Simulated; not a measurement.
# Si2H4 (triplet): trial inputs and their diagnosis at distance Si1–H5 along a hydrogen transfer = 1.550 Å

2 inputs are run for Si2H4 (triplet) as typed; the log has to tell whether the result can be used and what must change.

Computed with an electronic-structure code, Gaussian basis. Level: the settings change from run to run.

## Step 1: What is computed

The geometry derives from fragments relaxed apart (PBE0/def2-TZVP) and kept rigid, so it is no stationary point. A hydrogen atom is moved between rigid fragments.

6 atoms, charge 0, spin multiplicity 3.

Atoms are counted from 1 here; the program's logs count them from 0.

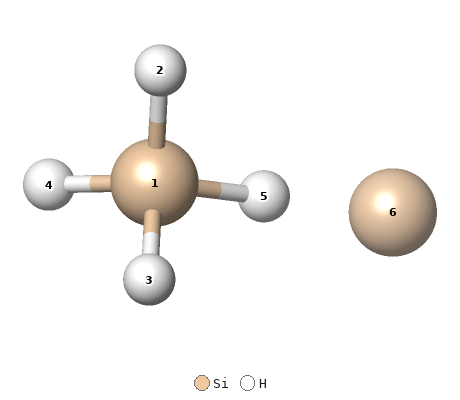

The structure; silicon light orange, hydrogen white; atoms are numbered from 1 in the order of the file.

Coordinates:

```xyz
6

Si   -1.5774    0.0000    0.0000
H    -2.0723    1.3997    0.0000
H    -2.0723   -0.6999    1.2122
H    -2.0723   -0.6999   -1.2122
H    -0.0274    0.0000    0.0000
Si    1.8016    0.0000    0.0000
```

## Step 2: Input 1

in.yaml reads:

```yaml
crystal:
  periodic: [false, false, false]
  atoms:
    - {symbol: Si, position_ang: [-1.577449, 0.000000, 0.000000]}
    - {symbol: H, position_ang: [-2.072321, 1.399708, 0.000000]}
    - {symbol: H, position_ang: [-2.072321, -0.699854, 1.212183]}
    - {symbol: H, position_ang: [-2.072321, -0.699854, -1.212182]}
    - {symbol: H, position_ang: [-0.027449, 0.000000, 0.000000]}
    - {symbol: Si, position_ang: [1.801551, 0.000000, 0.000000]}
basis:
  gaussian: {orbitals: "6-31G*"}
magnetization: {spin_polarized: false, initial_magnetization: 2}
correlation: {method: fic_mrcisd_q, electrons: outside_noble_gas}
scf: {lower_state_search: light}
```

Started as:

```console
dft run in.yaml --threads 1 --pin off --events-out ev --progress --plain --max-ram 2393MiB
```

Output:

```text
Error: this correlation method needs an active space: name one as the reference
```

Wall time 0.03 s (1 thread of Arm Neoverse V2, shared host).

Diagnosis: The run was refused. This method needs an active space and has none. To mend it, add an active_space block.

## Step 3: Input 2

in.yaml reads:

```yaml
crystal:
  periodic: [false, false, false]
  atoms:
    - {symbol: Si, position_ang: [-1.577449, 0.000000, 0.000000]}
    - {symbol: H, position_ang: [-2.072321, 1.399708, 0.000000]}
    - {symbol: H, position_ang: [-2.072321, -0.699854, 1.212183]}
    - {symbol: H, position_ang: [-2.072321, -0.699854, -1.212182]}
    - {symbol: H, position_ang: [-0.027449, 0.000000, 0.000000]}
    - {symbol: Si, position_ang: [1.801551, 0.000000, 0.000000]}
basis:
  gaussian: {orbitals: def2-mTZVP}
magnetization: {spin_polarized: false, initial_magnetization: 2}
correlation: {active_space: {window: {electrons: 4, orbitals: 4}, states: [{multiplicity: 3, weights: [1, 1]}], root: 2}}
accuracy: high
scf: {lower_state_search: light}
```

Launched as before.

Output:

```text
Error: the active space averages no state 2, counted from zero
```

It took 0.03 s on 1 thread of Arm Neoverse V2, shared host.

What is wrong: The run was refused. The root asked for lies beyond the states averaged. Cure: average more states or name a lower root.

## Step 4: How the runs ended

| input | level | ended | cause | time |
| --- | --- | --- | --- | --- |
| 1 | 'fic_mrcisd_q'/6-31G* | refused | this method needs an active space and has none | 0.03 s |
| 2 | CASSCF(4,4)/def2-mTZVP | refused | the root asked for lies beyond the states averaged | 0.03 s |

2 refused.
